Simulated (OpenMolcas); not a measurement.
**C7H5NS (SMILES c1ccc2scnc2c1): a chain of runs**

Wanted: a series of 9 runs (HF/ANO-RCC-MB, CASSCF(4,4)/ANO-RCC-VDZP, DMRG(4,4)/ANO-RCC-VDZP) of C7H5NS. The setting varied is the bond dimension. 

The results are computed with OpenMolcas 26.06.

## Step 1: Starting point

The species is C7H5NS (14 atoms), meant as a singlet with charge 0. SMILES: `c1ccc2scnc2c1`. The shape is that of a GFN2-xTB optimisation.

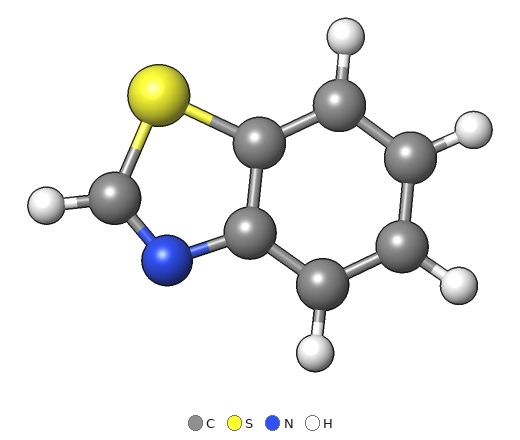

Viewed from a chosen angle; carbon grey, sulfur yellow, nitrogen blue, hydrogen white.

## Step 2: The energy at HF/ANO-RCC-MB (DKH2) (run 1)

step1.inp

```
* C7H5NS Hartree-Fock
&gateway
coord
14
angstrom
C       -0.137470      -1.864750      -0.436660
C        1.202440      -1.540840      -0.226960
C        1.582960      -0.255170       0.102800
C        0.594280       0.707010       0.220060
S        0.742760       2.394520       0.617200
C       -0.998190       2.513260       0.468820
N       -1.620910       1.446880       0.163840
C       -0.767990       0.390980       0.010580
C       -1.126730      -0.912400      -0.321400
H       -0.400400      -2.879790      -0.693490
H        1.955650      -2.308030      -0.323710
H        2.618750      -0.001340       0.265810
H       -1.478460       3.458250       0.633230
H       -2.166690      -1.148590      -0.480120
basis
ANO-RCC-MB
group
NoSym
&seward
&scf
prorbitals
0
```

Command:

```console
export MOLCAS_MEM=1860
pymolcas step1.inp > step1.log
```

Output (excerpt; [...] marks lines left out):

```text
--- Start Module: gateway ---
[...]
--- Stop Module: gateway /rc=_RC_ALL_IS_WELL_ ---
--- Start Module: seward ---
[...]
      Basis functions           54
--- Stop Module: seward /rc=_RC_ALL_IS_WELL_ ---
[...]
--- Start Module: scf ---
[...]
       Convergence after  13 Iterations
[...]
::    Total SCF energy                               -720.7205099558
[...]
      Total spin, S                                     0.0000000000
[...]
      Total electronic charge=   70.000000
      Total            charge=   -0.000000
[...]
      Dipole Moment (debye):
      Origin of the operator (angstrom)=    0.0428    0.6101    0.1424
                   X=  8.0308E-01               Y= -6.7949E-01               Z= -7.2738E-02           Total=  1.0545E+00
      Quadrupole Moment (debye*angstrom):
[...]
--- Stop Module: scf /rc=_RC_ALL_IS_WELL_ ---
[...]
```

Wall time 12 s (1 thread of Arm Neoverse V1, shared host); peak memory 0.41 GiB.

## Step 3: The energy at CASSCF(4,4)/ANO-RCC-VDZP (DKH2, RICD fitting) (run 2)

step2.inp

```
* C7H5NS CASSCF
&gateway
coord
14
angstrom
C       -0.137470      -1.864750      -0.436660
C        1.202440      -1.540840      -0.226960
C        1.582960      -0.255170       0.102800
C        0.594280       0.707010       0.220060
S        0.742760       2.394520       0.617200
C       -0.998190       2.513260       0.468820
N       -1.620910       1.446880       0.163840
C       -0.767990       0.390980       0.010580
C       -1.126730      -0.912400      -0.321400
H       -0.400400      -2.879790      -0.693490
H        1.955650      -2.308030      -0.323710
H        2.618750      -0.001340       0.265810
H       -1.478460       3.458250       0.633230
H       -2.166690      -1.148590      -0.480120
basis = ANO-RCC-MB
group = NoSym
&seward
&rasscf
fileorb = $CurrDir/step1.ScfOrb
spin = 1
nactel = 4 0 0
inactive = 33
ras2 = 4
orblisting = Nothing
>>> COPY $Project.RunFile RUNFIL1
>>> COPY $Project.RasOrb INPORB
&gateway
coord
14
angstrom
C       -0.137470      -1.864750      -0.436660
C        1.202440      -1.540840      -0.226960
C        1.582960      -0.255170       0.102800
C        0.594280       0.707010       0.220060
S        0.742760       2.394520       0.617200
C       -0.998190       2.513260       0.468820
N       -1.620910       1.446880       0.163840
C       -0.767990       0.390980       0.010580
C       -1.126730      -0.912400      -0.321400
H       -0.400400      -2.879790      -0.693490
H        1.955650      -2.308030      -0.323710
H        2.618750      -0.001340       0.265810
H       -1.478460       3.458250       0.633230
H       -2.166690      -1.148590      -0.480120
basis = ANO-RCC-VDZP
group = NoSym
ricd
&seward
>>> COPY $Project.RunFile RUNFIL2
&expbas
&rasscf
fileorb = $Project.ExpOrb
spin = 1
nactel = 4 0 0
inactive = 33
ras2 = 4
orblisting = Nothing
orbappear = Compact
```

Command:

```console
export MOLCAS_MEM=1860
pymolcas step2.inp > step2.log
```

Output (excerpt; [...] marks lines left out):

```text
--- Start Module: gateway ---
[...]
--- Stop Module: gateway /rc=_RC_ALL_IS_WELL_ ---
[...]
      Basis functions           54
[...]
      Number of active orbitals                  4
[...]
      Spin quantum number                      0.0
[...]
      Active orbitals                            4
[...]
      Number of CSFs                            20
[...]
      Number of root(s) required                 1
[...]
      Convergence after 22 iterations
[...]
      printout of CI-coefficients larger than  0.05 for root  1
      energy=    -720.769474
      conf/sym  1111     Coeff  Weight
             1  2200  -0.96062 0.92280
             6  2020   0.16563 0.02743
            10  udud   0.13128 0.01724
            14  0202   0.13323 0.01775
            15  uudd  -0.09922 0.00985
      Natural orbitals and occupation numbers for root  1
      sym 1:   1.931063   1.911940   0.088282   0.068715
      ************************************************************************************************************************
      *                                                    Final results                                                     *
[...]
::    RASSCF root number  1 Total energy:   -720.76947443
[...]
      Basis functions          155
[...]
--- Start Module: expbas ---
[...]
--- Stop Module: expbas /rc=_RC_ALL_IS_WELL_ ---
--- Start Module: rasscf ---
[...]
      Convergence after 15 iterations
[...]
      Natural orbitals and occupation numbers for root  1
      sym 1:   1.940280   1.929061   0.071922   0.058738
      ************************************************************************************************************************
      *                                                    Final results                                                     *
[...]
::    RASSCF root number  1 Total energy:   -721.33460014
[...]
      Total electronic charge=   70.000000
      Total            charge=   -0.000000
[...]
      Dipole Moment (debye):
      Origin of the operator (angstrom)=    0.0428    0.6101    0.1424
                   X=  1.2691E+00               Y= -2.2542E-01               Z=  7.7498E-02           Total=  1.2913E+00
      Quadrupole Moment (debye*angstrom):
[...]
--- Stop Module: rasscf /rc=_RC_ALL_IS_WELL_ ---
[...]
```

It took 47 s on 1 thread of Arm Neoverse V1, shared host; peak memory 0.41 GiB.

Runs 3 to 5 aren't shown in full; the table further down has their settings and results.

## Step 4: The energy at DMRG(4,4)/ANO-RCC-VDZP (DKH2, RICD fitting, bond dimension 16) (run 6)

step6.inp

```
>>> EXPORT MOLCAS_PRINT=2
&GATEWAY
Coord
14
angstrom
C       -0.137470      -1.864750      -0.436660
C        1.202440      -1.540840      -0.226960
C        1.582960      -0.255170       0.102800
C        0.594280       0.707010       0.220060
S        0.742760       2.394520       0.617200
C       -0.998190       2.513260       0.468820
N       -1.620910       1.446880       0.163840
C       -0.767990       0.390980       0.010580
C       -1.126730      -0.912400      -0.321400
H       -0.400400      -2.879790      -0.693490
H        1.955650      -2.308030      -0.323710
H        2.618750      -0.001340       0.265810
H       -1.478460       3.458250       0.633230
H       -2.166690      -1.148590      -0.480120
Basis=ANO-RCC-VDZP
Group=NoSym
RICD
&SEWARD
&RASSCF
FileOrb=$CurrDir/step2.RasOrb
Spin=1
Nactel=4 0 0
Inactive=33
Ras2=4
OrbListing=Nothing
OrbAppear=Compact
DMRG
RGInput
nsweeps = 6
max_bond_dimension = 16
EndRG
```

Command:

```console
export MOLCAS_MEM=1860
pymolcas step6.inp > step6.log
```

Output (excerpt; [...] marks lines left out):

```text
--- Start Module: gateway ---
[...]
--- Stop Module: gateway /rc=_RC_ALL_IS_WELL_ ---
[...]
--- Start Module: seward ---
[...]
      Basis functions          155
--- Stop Module: seward /rc=_RC_ALL_IS_WELL_ ---
[...]
--- Start Module: rasscf ---
[...]
      Number of active orbitals                  4
[...]
      Spin quantum number                      0.0
[...]
      Active orbitals                            4
[...]
      Jacobi-Davidson threshold                   0.100E-10
[...]
      Number of root(s) required                 1
[...]
      Convergence after  4 iterations
[...]
      Natural orbitals and occupation numbers for root  1
      sym 1:   1.940281   1.929062   0.071920   0.058737
      ************************************************************************************************************************
      *                                                    Final results                                                     *
[...]
::    RASSCF root number  1 Total energy:   -721.33460015
[...]
      Total electronic charge=   70.000000
      Total            charge=   -0.000000
[...]
      Dipole Moment (debye):
      Origin of the operator (angstrom)=    0.0428    0.6101    0.1424
                   X=  1.2690E+00               Y= -2.2544E-01               Z=  7.7488E-02           Total=  1.2912E+00
      Quadrupole Moment (debye*angstrom):
[...]
--- Stop Module: rasscf /rc=_RC_ALL_IS_WELL_ ---
[...]
```

Run time: 23 s. Hardware: 1 thread of Arm Neoverse V1, shared host; peak memory 0.12 GiB.

Runs 7 to 8 aren't shown in full; the table further down has their settings and results.

## Step 5: The energy at DMRG(4,4)/ANO-RCC-VDZP (DKH2, RICD fitting, bond dimension 128) (run 9)

step9.input

```
>>> EXPORT MOLCAS_PRINT=2

&gateway
 coord
 14
 angstrom
 C       -0.137470      -1.864750      -0.436660
 C        1.202440      -1.540840      -0.226960
 C        1.582960      -0.255170       0.102800
 C        0.594280       0.707010       0.220060
 S        0.742760       2.394520       0.617200
 C       -0.998190       2.513260       0.468820
 N       -1.620910       1.446880       0.163840
 C       -0.767990       0.390980       0.010580
 C       -1.126730      -0.912400      -0.321400
 H       -0.400400      -2.879790      -0.693490
 H        1.955650      -2.308030      -0.323710
 H        2.618750      -0.001340       0.265810
 H       -1.478460       3.458250       0.633230
 H       -2.166690      -1.148590      -0.480120
 basis = ANO-RCC-VDZP
 group = NoSym
 ricd

&seward

&rasscf
 fileorb = $CurrDir/step2.RasOrb
 spin = 1
 nactel = 4 0 0
 inactive = 33
 ras2 = 4
 orblisting = Nothing
 orbappear = Compact
 dmrg
 rginput
 nsweeps = 6
 max_bond_dimension = 128
 EndRG
```

Command:

```console
export MOLCAS_MEM=1860
pymolcas step9.input > step9.log
```

Output (excerpt; [...] marks lines left out):

```text
--- Start Module: gateway ---
[...]
--- Stop Module: gateway /rc=_RC_ALL_IS_WELL_ ---
[...]
--- Start Module: seward ---
[...]
      Basis functions          155
--- Stop Module: seward /rc=_RC_ALL_IS_WELL_ ---
[...]
--- Start Module: rasscf ---
[...]
      Number of active orbitals                  4
[...]
      Spin quantum number                      0.0
[...]
      Active orbitals                            4
[...]
      Jacobi-Davidson threshold                   0.100E-10
[...]
      Number of root(s) required                 1
[...]
      Convergence after  4 iterations
[...]
      Natural orbitals and occupation numbers for root  1
      sym 1:   1.940281   1.929062   0.071920   0.058737
      ************************************************************************************************************************
      *                                                    Final results                                                     *
[...]
::    RASSCF root number  1 Total energy:   -721.33460015
[...]
      Total electronic charge=   70.000000
      Total            charge=   -0.000000
[...]
      Dipole Moment (debye):
      Origin of the operator (angstrom)=    0.0428    0.6101    0.1424
                   X=  1.2690E+00               Y= -2.2544E-01               Z=  7.7488E-02           Total=  1.2912E+00
      Quadrupole Moment (debye*angstrom):
[...]
--- Stop Module: rasscf /rc=_RC_ALL_IS_WELL_ ---
[...]
```

Wall time 23 s (1 thread of Arm Neoverse V1, shared host); peak memory 0.12 GiB.

## Step 6: Overview of the runs

```
run                                                            level  bond dimension  integral approximation  energy (Eh)  dipole moment (D) of the reference  wall time
  1                                             HF/ANO-RCC-MB (DKH2)               –                    none  -720.720510                                1.05       12 s
  2                    CASSCF(4,4)/ANO-RCC-VDZP (DKH2, RICD fitting)               –                    RICD  -721.334600                                1.29       47 s
  3    DMRG(4,4)/ANO-RCC-VDZP (DKH2, RICD fitting, bond dimension 2)               2                    RICD  -721.321105                                1.36    2.3 min
  4    DMRG(4,4)/ANO-RCC-VDZP (DKH2, RICD fitting, bond dimension 4)               4                    RICD  -721.333325                                1.30       35 s
  5    DMRG(4,4)/ANO-RCC-VDZP (DKH2, RICD fitting, bond dimension 8)               8                    RICD  -721.334600                                1.29       23 s
  6   DMRG(4,4)/ANO-RCC-VDZP (DKH2, RICD fitting, bond dimension 16)              16                    RICD  -721.334600                                1.29       23 s
  7   DMRG(4,4)/ANO-RCC-VDZP (DKH2, RICD fitting, bond dimension 32)              32                    RICD  -721.334600                                1.29       23 s
  8   DMRG(4,4)/ANO-RCC-VDZP (DKH2, RICD fitting, bond dimension 64)              64                    RICD  -721.334600                                1.29       23 s
  9  DMRG(4,4)/ANO-RCC-VDZP (DKH2, RICD fitting, bond dimension 128)             128                    RICD  -721.334600                                1.29       23 s
```

Convergence of the total energy of singlet C7H5NS with the bond dimension, against the last point:

```
bond dimension  from the last (mEh)  wall time
             2              +13.495    2.3 min
             4               +1.276       35 s
             8               +0.000       23 s
            16               +0.000       23 s
            32               +0.000       23 s
            64               +0.000       23 s
           128               +0.000       23 s
```

Convergence of the dipole moment (CASSCF density) of singlet C7H5NS with the bond dimension, against the last point:

```
bond dimension  from the last (D)  wall time
             2            +0.0713    2.3 min
             4            +0.0051       35 s
             8            +0.0002       23 s
            16            +0.0000       23 s
            32            +0.0000       23 s
            64            +0.0000       23 s
           128            +0.0000       23 s
```

## Step 7: Outcome

```
                                                     quantity          value
                  run 9, DMRG(4,4)/ANO-RCC-VDZP: total energy  -721.33460 Eh
run 9, DMRG(4,4)/ANO-RCC-VDZP: dipole moment (CASSCF density)         1.29 D
```

What this shows: For the total energy of singlet C7H5NS to stay within 10 mEh of the last point, 4 is the first point of the series from which all later ones do (35 s against 23 s). For the total energy of singlet C7H5NS to stay within 2 mEh of the last point, 4 is the first point of the series from which all later ones do (35 s against 23 s). For the dipole moment (CASSCF density) of singlet C7H5NS to stay within 0.05 D of the last point, 4 is the first point of the series from which all later ones do (35 s against 23 s). For the dipole moment (CASSCF density) of singlet C7H5NS to stay within 0.01 D of the last point, 4 is the first point of the series from which all later ones do (35 s against 23 s). In run 1 the basis is minimal, so the values are rough. All runs together took 5.7 min, the longest 2.3 min.
